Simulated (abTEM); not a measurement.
# GaN along [110]: contrast against defocus

GaN in the cubic space group Fm3̄m, with a = 4.284 Å. Simulated picture (abTEM, multislice) for a parallel beam of 300 keV electrons through 18 Å of crystal, with a spherical aberration of −15 µm and a 35 mrad aperture. Underfocus counts as positive. On the right, the intensity at the marked columns in five pictures at separate settings of the focus.

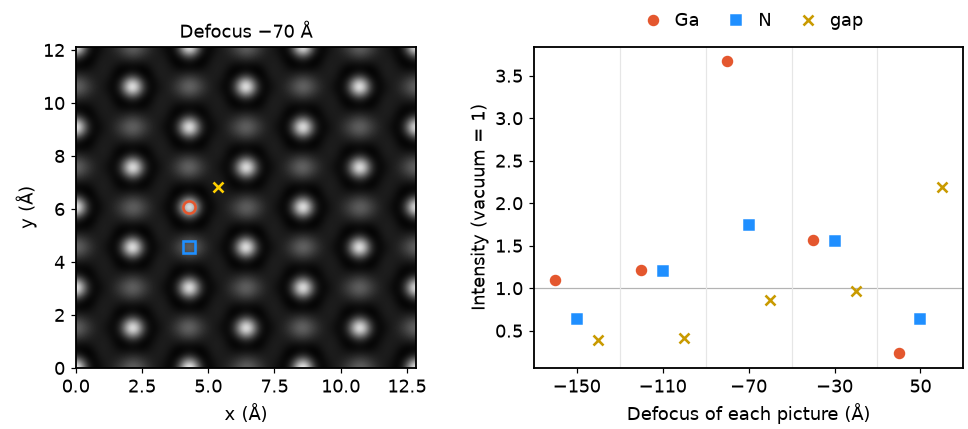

The Ga column is dark at a defocus of 50 Å (0.23 of the vacuum level) and bright at −70 Å (3.67). Whether atoms look dark or bright is a matter of focus, which is why such pictures are read beside a simulation. In the picture shown, the darkest of these places is the gap between the columns (0.86) and the brightest the Ga column (3.67). GaN normally takes another structure (P6₃mc).

The run (abTEM, HRTEM image, GaN) took 4.8 s on 1 thread of Arm Neoverse V1, shared host.
